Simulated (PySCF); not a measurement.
# Run report: AlH$_{2}$F, single-point calculation

AlH$_{2}$F, computed with RHF-MP2, frozen core/def2-QZVPP, density fitting (PySCF 2.14.0).

The geometry comes from this level: PBE0-D4/def2-TZVP.

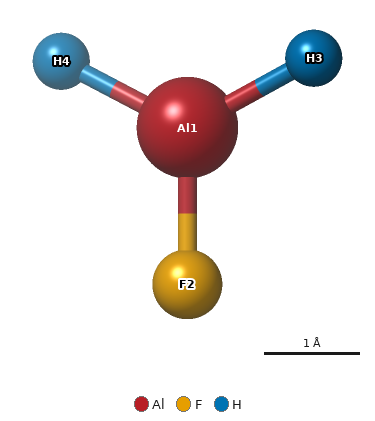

*The input geometry (ball-and-stick view, seen at a tilt; atoms are numbered from 1 in the order of the input). Sticks mark near contacts.*

Bond lengths as drawn: Al–F 1.65 Å and Al–H 1.58 Å.

### Input
```python
import json, numpy as np
from pyscf import gto, scf, dft, mp, cc
EV, BOHR = 27.211386245988, 0.529177210903
mol = gto.M(atom="""
Al -1.459695 -0.491786 -0.890702
F -1.661928 -0.487387 0.746712
H -0.990984 -1.844465 -1.549775
H -1.753395 0.857010 -1.651090
""", basis="def2-qzvpp", charge=0, spin=0, max_memory=8670, verbose=0)
def mean_field(mol, dm=None):
    mf = scf.RHF(mol).density_fit()
    mf.conv_tol = 1e-9
    mf.kernel(dm0=dm)
    if not mf.converged: mf = mf.newton().run(mf.mo_coeff, mf.mo_occ)
    assert mf.converged
    return mf
def d4(mol):
    return 0.0, np.zeros((4, 3))
def energy_and_gradient(mol, dm=None):
    mf = mean_field(mol, dm); e, g = d4(mol)
    return mf, (mf.e_tot + e) * EV, (mf.nuc_grad_method().kernel()[:4] + g) * EV / BOHR
out = {}
mf = mean_field(mol); frozen = 6
print(f"Hartree-Fock energy {mf.e_tot * EV:.6f} eV")
m2 = mp.MP2(mf, frozen=frozen or None).run()
out.update(reference=mf.e_tot * EV, same_spin=m2.e_corr_ss * EV, opposite_spin=m2.e_corr_os * EV, energy=m2.e_tot * EV, converged=True, frozen=frozen)
print(f"MP2 correlation {m2.e_corr * EV:.6f} eV")
out['s2'] = mf.spin_square()[0]; out['nelec'] = mol.nelec
print(f"Total energy {out['energy']:.6f} eV, <S^2> {out['s2']:.4f}")
json.dump(out, open("out.json", "w"), default=float)
```

Machine: 4 threads of Arm Neoverse V1, 23 GiB of memory available, shared host.

Run as:
```bash
OMP_NUM_THREADS=4 python run.py
```

### What the program printed
```
Hartree-Fock energy -9323.969631 eV
MP2 correlation -10.011823 eV
Total energy -9333.981455 eV, <S^2> 0.0000
```

### Results in brief

- outcome: converged
- total energy: −9333.9815 eV
- mean-field energy: −9323.9696 eV
- wall time: 1.1 s (CPU time 1.7 s)
- peak memory: 0.17 GiB
